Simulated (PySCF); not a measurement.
# Single-point calculation, with input and output: Sn$_{2}$ (charge −1)

System: Sn$_{2}$, charge −1, multiplicity 2.
Method: UHF/lanl2dz, mp2 (PySCF 2.14.0).

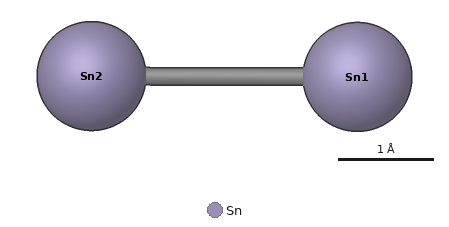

Fig. 1: The structure as given in the input (ball-and-stick view, seen at a tilt; atoms are numbered from 1 in the order of the input). Sticks mark near contacts. Bond lengths as drawn: Sn–Sn 2.80 Å.

**Input file**
```python
from pyscf import gto, scf, mp

mol = gto.M(
    atom='Sn 0 0 0; Sn 0 0 2.8',
    basis='lanl2dz',
    ecp={'Sn': 'lanl2dz'},
    charge=-1,
    spin=1,
    cart=True,
    verbose=3,
)
mf = scf.UHF(mol)
mf.kernel()
mp.MP2(mf).kernel()
mf.dip_moment()
print('orbital energies (hartree):', [e[max(0, n-3):n+3].round(4) for e, n in zip(mf.mo_energy, mol.nelec)])
```

Run on 1 CPU thread, shared host.

Run as:
```bash
python input.py
```

**Log**
```
WARN: HOMO 0.0119527583199849 >= LUMO 0.0119527583199849

converged SCF energy = -6.50221368870473  <S^2> = 0.75067385  2S+1 = 2.0006737
E(UMP2) = -6.57254734442499  E_corr = -0.0703336557202646
E(SCS-UMP2) = -6.57298159199966  E_corr = -0.0707679032949344

WARN: System has nonzero charge -1; the dipole moment is origin-dependent.
Location of origin: [0. 0. 0.]

Dipole moment(X, Y, Z, Debye):  0.00000,  0.00000, -6.72449
orbital energies (hartree): [array([-0.0658, -0.0643, -0.0439,  0.1676,  0.1855,  0.2673]), array([-0.2443, -0.0572, -0.033 ,  0.161 ,  0.1929,  0.2284])]
```

**Key numbers**

```json
{"quantity": "outcome", "value": "converged"}
{"quantity": "SCF energy", "value": "−6.502214 hartree"}
{"quantity": "⟨S²⟩", "value": "0.751"}
{"quantity": "wall time", "value": "0.61 s"}
```
